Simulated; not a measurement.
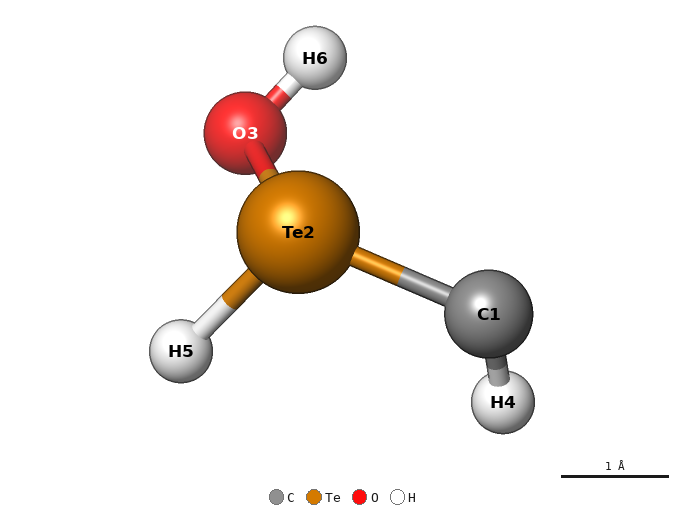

Numbered structure. State: charge −1, singlet. Computed geometry: PBE0-D4/def2-TZVPD optimisation. No frequency run is at hand to confirm it as a minimum.

What are the angles Te2–C1–H4, C1–Te2–O3, C1–Te2–H5, O3–Te2–H5, Te2–O3–H6?

```csv
angle,degrees
Te2–C1–H4,109.6
C1–Te2–O3,117.5
C1–Te2–H5,111.8
O3–Te2–H5,76.1
Te2–O3–H6,103.5
```

The PBE0-D4/def2-TZVPD run behind this (6 atoms in its input) took 50 s of wall time on 2 threads of Intel Xeon 6975P-C. The host was shared, and the program was a development build.
